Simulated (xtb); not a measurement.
## Calculation of the molecule and its ions of GeBNH5Cl

System: GeBNH5Cl.
Method: GFN1-xTB (xtb 6.7.1 later snapshot).

The geometry was optimised with GFN2-xTB.

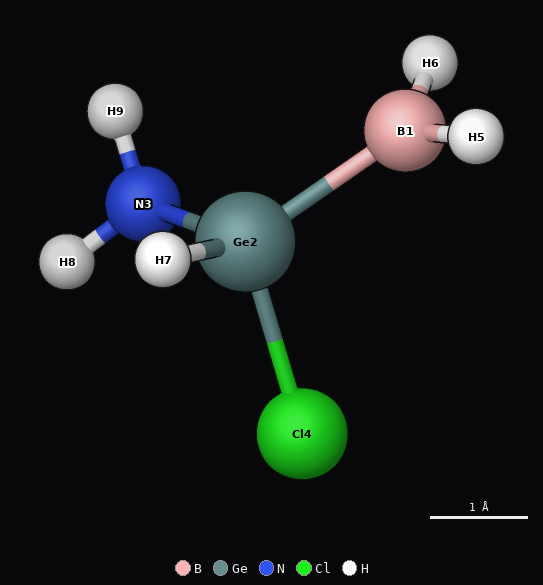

*The structure (ball-and-stick view, seen at a tilt; atoms are numbered from 1 in the order of the input). Sticks mark near contacts.*

Bond lengths as drawn: B–Ge 2.02 Å, B–H 1.16 Å, Cl–Ge 2.13 Å, Ge–H 1.54 Å, Ge–N 1.83 Å and H–N 1.01 Å.

**Input file (mol.coord)**
```
$coord
     -1.247313728559      2.829675899015     -1.151315641428  b
      0.579673488729     -0.503063991637     -0.777830170157  ge
      0.430309535839     -1.710334423615      2.458250229219  n
     -1.509966762621     -3.309042725048     -2.763327614779  cl
     -1.185822040464      3.934069640768     -3.052682478982  h
     -2.446911872472      3.627726138705      0.510925252315  h
      3.261723982888     -0.833463707266     -1.870261945542  h
      1.085817733949     -3.472674110180      2.790161725749  h
      1.032527457234     -0.562892720742      3.856061746344  h
$end
```

**File input.inp**
```
$chrg 0
$spin 0
$end
```

Hardware: 1 thread of Arm Neoverse V2, 24 GiB of memory available, shared host.

Run as:
```bash
xtb mol.coord --vipea --acc 0.001 -I input.inp --gfn 2 > xtb.out 2> xtb.err
```

**The program's output**
```
* xtb version 6.7.1
   ID    Z sym.   atoms
    1    5 b      1
    2   32 ge     2
    3    7 n      3
    4   17 cl     4
    5    1 h      5-9

           -------------------------------------------------
          |                Calculation Setup                |
           -------------------------------------------------

          program call               : xtb mol.coord --vipea --acc 0.001 -I input.inp --gfn 2
          coordinate file            : mol.coord
          omp threads                :                     1

           -------------------------------------------------
          |                 G F N 1 - x T B                 |
           -------------------------------------------------

      * Hamiltonian:
        H0-scaling (s, p, d)           1.850000    2.250000    2.000000
        zeta-weighting                 0.000000
      * Dispersion:
        s8                             2.400000
        a1                             0.630000
        a2                             5.000000
        s9                             0.000000
      * Repulsion:
        kExp                           1.500000
        rExp                           1.000000
      * Coulomb:
        alpha                          2.000000
        third order                    atomic
        anisotropic                    false
      * Halogen bond correction:
        rad-scale                      1.300000
        damping                        0.440000

          ...................................................
          :                      SETUP                      :
          :.................................................:
          :  # basis functions                  38          :
          :  # atomic orbitals                  36          :
          :  # shells                           20          :
          :  # electrons                        24          :
          :  # halogen bonds                     1          :
          :  max. iterations                   250          :
          :  Hamiltonian                  GFN1-xTB          :
          :  restarted?                      false          :
          :  GBSA solvation                  false          :
          :  PC potential                    false          :
          :  electronic temp.          300.0000000     K    :
          :  accuracy                    0.0010000          :
          :  -> integral cutoff          0.5500000E+02      :
          :  -> integral neglect         0.1000000E-10      :
          :  -> SCF convergence          0.1000000E-08 Eh   :
          :  -> wf. convergence          0.2000000E-07 e    :
          :  Broyden damping             0.4000000          :
          :  net charge                          0          :
          :  unpaired electrons                  0          :
          ...................................................

 iter      E             dE          RMSdq      gap      omega  full diag
   1    -13.2990266 -0.132990E+02  0.616E+00    2.26       0.0  T
   2    -13.3059517 -0.692515E-02  0.374E+00    2.33       1.0  T
   3    -13.1521869  0.153765E+00  0.287E+00    1.61       1.0  T
   4    -13.3137741 -0.161587E+00  0.754E-01    1.74       1.0  T
   5    -13.3208191 -0.704507E-02  0.178E-01    2.07       1.0  T
   6    -13.3209057 -0.866281E-04  0.865E-02    1.96       1.0  T
   7    -13.3209992 -0.934832E-04  0.297E-02    1.94       1.1  T
   8    -13.3210087 -0.948530E-05  0.576E-03    1.94       5.8  T
   9    -13.3210090 -0.241059E-06  0.132E-03    1.94      25.3  T
  10    -13.3210090 -0.263244E-07  0.219E-04    1.94     152.3  T
  11    -13.3210090 -0.644288E-09  0.868E-05    1.94     383.9  T
  12    -13.3210090 -0.108626E-09  0.613E-06    1.94    5435.6  T
  13    -13.3210090 -0.508038E-12  0.155E-06    1.94   21459.2  T
  14    -13.3210090 -0.657252E-13  0.446E-07    1.94   74674.8  T
  15    -13.3210090 -0.106581E-13  0.113E-07    1.94  100000.0  T
  16    -13.3210090  0.532907E-14  0.675E-09    1.94  100000.0  T

   *** convergence criteria satisfied after 16 iterations ***

         #    Occupation            Energy/Eh            Energy/eV
      -------------------------------------------------------------
         1        2.0000           -0.8946190             -24.3438
       ...           ...                  ...                  ...
         6        2.0000           -0.4939853             -13.4420
         7        2.0000           -0.4837649             -13.1639
         8        2.0000           -0.4788858             -13.0311
         9        2.0000           -0.4722464             -12.8505
        10        2.0000           -0.4563782             -12.4187
        11        2.0000           -0.4288250             -11.6689
        12        2.0000           -0.4011889             -10.9169 (HOMO)
        13                         -0.3298209              -8.9749 (LUMO)
        14                         -0.1540026              -4.1906
        15                         -0.1433531              -3.9008
        16                         -0.1286573              -3.5009
        17                         -0.1148275              -3.1246
       ...                                ...                  ...
        36                          0.6133966              16.6914
      -------------------------------------------------------------
                  HL-Gap            0.0713680 Eh            1.9420 eV
             Fermi-level           -0.3655049 Eh           -9.9459 eV

 SCC (total)                   0 d,  0 h,  0 min,  0.007 sec
 SCC setup                      ...        0 min,  0.000 sec (  0.909%)
 Dispersion                     ...        0 min,  0.000 sec (  0.369%)
 classical contributions        ...        0 min,  0.000 sec (  0.118%)
 integral evaluation            ...        0 min,  0.001 sec ( 19.939%)
 iterations                     ...        0 min,  0.003 sec ( 43.247%)
 molecular gradient             ...        0 min,  0.002 sec ( 34.285%)
 printout                       ...        0 min,  0.000 sec (  1.000%)

         :::::::::::::::::::::::::::::::::::::::::::::::::::::
         ::                     SUMMARY                     ::
         :::::::::::::::::::::::::::::::::::::::::::::::::::::
         :: total energy             -13.229722374439 Eh    ::
         :: gradient norm              0.041372563765 Eh/a0 ::
         :: HOMO-LUMO gap              1.942022935752 eV    ::
         ::.................................................::
         :: SCC energy               -13.321008986388 Eh    ::
         :: -> electrostatic           0.031638482237 Eh    ::
         :: repulsion energy           0.094262229170 Eh    ::
         :: dispersion energy         -0.002975617221 Eh    ::
         :: halogen bond corr.         0.000000000000 Eh    ::
         :: add. restraining           0.000000000000 Eh    ::
         :: total charge              -0.000000000000 e     ::
         :::::::::::::::::::::::::::::::::::::::::::::::::::::

           -------------------------------------------------
          |        vertical delta SCC IP calculation        |
           -------------------------------------------------

 iter      E             dE          RMSdq      gap      omega  full diag
   1    -12.7244598 -0.127245E+02  0.262E+00    1.94       0.0  T
   2    -12.7304549 -0.599510E-02  0.301E+00    2.79       1.0  T
   3    -12.7853064 -0.548515E-01  0.167E+00    2.55       1.0  T
   4    -12.7265519  0.587544E-01  0.238E+00    1.95       1.0  T
   5    -12.7514225 -0.248706E-01  0.203E+00    2.05       1.0  T
   6    -12.7899836 -0.385611E-01  0.118E+00    2.53       1.0  T
   7    -12.7781092  0.118743E-01  0.145E+00    2.24       1.0  T
   8    -12.8056509 -0.275416E-01  0.255E-01    2.42       1.0  T
   9    -12.8058226 -0.171714E-03  0.234E-01    2.42       1.0  T
  10    -12.8064998 -0.677222E-03  0.508E-02    2.47       1.0  T
  11    -12.8065194 -0.195857E-04  0.285E-02    2.46       1.2  T
  12    -12.8065244 -0.499083E-05  0.172E-02    2.47       1.9  T
  13    -12.8065281 -0.369969E-05  0.377E-03    2.47       8.9  T
  14    -12.8065282 -0.134045E-06  0.178E-03    2.47      18.8  T
  15    -12.8065283 -0.384482E-07  0.298E-04    2.47     111.9  T
  16    -12.8065283 -0.513694E-09  0.217E-04    2.47     153.9  T
  17    -12.8065283 -0.620474E-09  0.107E-05    2.47    3124.5  T
  18    -12.8065283  0.916600E-12  0.116E-05    2.47    2878.5  T
  19    -12.8065283 -0.115818E-11  0.663E-06    2.47    5028.7  T
  20    -12.8065283 -0.586198E-12  0.959E-07    2.47   34766.5  T
  21    -12.8065283 -0.888178E-14  0.163E-07    2.47  100000.0  T
  22    -12.8065283 -0.301981E-13  0.697E-08    2.47  100000.0  T
     SCC iter.                  ...        0 min,  0.004 sec
     gradient                   ...        0 min,  0.002 sec
------------------------------------------------------------------------
empirical IP shift (eV):    4.8455
delta SCC IP (eV):    9.1542
------------------------------------------------------------------------
           -------------------------------------------------
          |        vertical delta SCC EA calculation        |
           -------------------------------------------------

 iter      E             dE          RMSdq      gap      omega  full diag
   1    -13.4739566 -0.134740E+02  0.350E+00    4.60       0.0  T
   2    -13.5020090 -0.280524E-01  0.248E+00    3.88       1.0  T
   3    -13.4886582  0.133508E-01  0.146E+00    3.46       1.0  T
   4    -13.5105897 -0.219314E-01  0.135E+00    3.67       1.0  T
   5    -13.5304348 -0.198451E-01  0.162E-01    3.54       1.0  T
   6    -13.5304948 -0.600742E-04  0.421E-02    3.57       1.0  T
   7    -13.5304913  0.353200E-05  0.220E-02    3.58       1.5  T
   8    -13.5304958 -0.450241E-05  0.766E-03    3.58       4.4  T
   9    -13.5304963 -0.504198E-06  0.189E-03    3.57      17.7  T
  10    -13.5304963 -0.433107E-07  0.159E-04    3.57     209.0  T
  11    -13.5304963 -0.402540E-10  0.559E-05    3.57     596.1  T
  12    -13.5304963 -0.134541E-10  0.155E-05    3.57    2156.1  T
  13    -13.5304963 -0.815348E-12  0.316E-06    3.57   10547.7  T
  14    -13.5304963  0.337508E-13  0.852E-07    3.57   39111.5  T
  15    -13.5304963 -0.106581E-13  0.415E-07    3.57   80378.6  T
  16    -13.5304963 -0.373035E-13  0.986E-08    3.57  100000.0  T
  17    -13.5304963  0.195399E-13  0.645E-09    3.57  100000.0  T
     SCC iter.                  ...        0 min,  0.003 sec
     gradient                   ...        0 min,  0.002 sec
------------------------------------------------------------------------
empirical EA shift (eV):    4.8455
delta SCC EA (eV):    0.8549
------------------------------------------------------------------------
           -------------------------------------------------
          |                Property Printout                |
           -------------------------------------------------

    * Orbital Energies and Occupations

         #    Occupation            Energy/Eh            Energy/eV
      -------------------------------------------------------------
         1        2.0000           -0.7077633             -19.2592
         2        2.0000           -0.5533301             -15.0569
         3        2.0000           -0.4027217             -10.9586
         4        2.0000           -0.3630219              -9.8783
         5        2.0000           -0.3394767              -9.2376
         6        2.0000           -0.3184621              -8.6658
         7        2.0000           -0.3123603              -8.4998
         8        2.0000           -0.3016995              -8.2097
         9        2.0000           -0.2862488              -7.7892
        10        2.0000           -0.2513358              -6.8392
        11        2.0000           -0.2248554              -6.1186
        12        2.0000           -0.2174839              -5.9180
        13        1.0000           -0.0947588              -2.5785 (HOMO)
        14                          0.0365945               0.9958 (LUMO)
        15                          0.0475487               1.2939
        16                          0.0716713               1.9503
        17                          0.0788900               2.1467
        18                          0.0984128               2.6779
        19                          0.1096966               2.9850
        20                          0.1290040               3.5104
        21                          0.1303202               3.5462
        22                          0.1519365               4.1344
        23                          0.1554753               4.2307
        24                          0.1581382               4.3032
       ...                                ...                  ...
        36                          0.8003873              21.7796
      -------------------------------------------------------------
                  HL-Gap            0.1313533 Eh            3.5743 eV
             Fermi-level           -0.0926018 Eh           -2.5198 eV

  Mulliken/CM5 charges         n(s)   n(p)   n(d)
     1     -0.27378 -0.54107   0.992  2.282  0.000
     2      0.17536  0.19936   1.264  1.963  0.598
     3     -0.55394 -0.98952   1.480  4.074  0.000
     4     -0.34555 -0.33021   1.941  5.412 -0.007
     5     -0.09468  0.01559   1.095  0.000  0.000
     6     -0.08521  0.02551   1.085  0.000  0.000
     7     -0.13398 -0.07172   1.134  0.000  0.000
     8      0.15515  0.34486   0.845  0.000  0.000
     9      0.15663  0.34720   0.843  0.000  0.000

Wiberg/Mayer (AO) data.
largest (>0.10) Wiberg bond orders for each atom

 ---------------------------------------------------------------------------
     #   Z sym  total        # sym  WBO       # sym  WBO       # sym  WBO
 ---------------------------------------------------------------------------
     1   5      3.277 --     2      1.333     5      0.916     6      0.906
     2  32      4.396 --     1      1.333     3      1.025     4      0.987
                             7      0.903
     3   7      3.039 --     2      1.025     9      0.965     8      0.965
     4  17      1.090 --     2      0.987
     5   1      0.993 --     1      0.916
     6   1      0.994 --     1      0.906
     7   1      0.991 --     2      0.903
     8   1      0.983 --     3      0.965
     9   1      0.984 --     3      0.965
 ---------------------------------------------------------------------------

Topologies differ in total number of bonds
Writing topology from bond orders to xtbtopo.mol

 dipole moment from electron density (au)
     X       Y       Z
   1.6508  -0.6827   1.8974  total (Debye):    6.624

           -------------------------------------------------
          | TOTAL ENERGY              -13.439209734917 Eh   |
          | GRADIENT NORM               0.077335798234 Eh/α |
          | HOMO-LUMO GAP               3.574306332974 eV   |
           -------------------------------------------------

------------------------------------------------------------------------
------------------------------------------------------------------------
 total:
 *  cpu-time:     0 d,  0 h,  0 min,  0.025 sec
 * ratio c/w:     0.999 speedup
 SCF:
 *  cpu-time:     0 d,  0 h,  0 min,  0.021 sec
 * ratio c/w:     0.999 speedup
```

**Standard error**
```
normal termination of xtb
```

**Key numbers**

| quantity | value |
| --- | --- |
| outcome | converged |
| electrons treated | 24 |
| total energy | −13.229722 hartree |
| dispersion energy | −0.002976 hartree |
| basis functions | 38 |
| peak memory | 0.073 GiB |
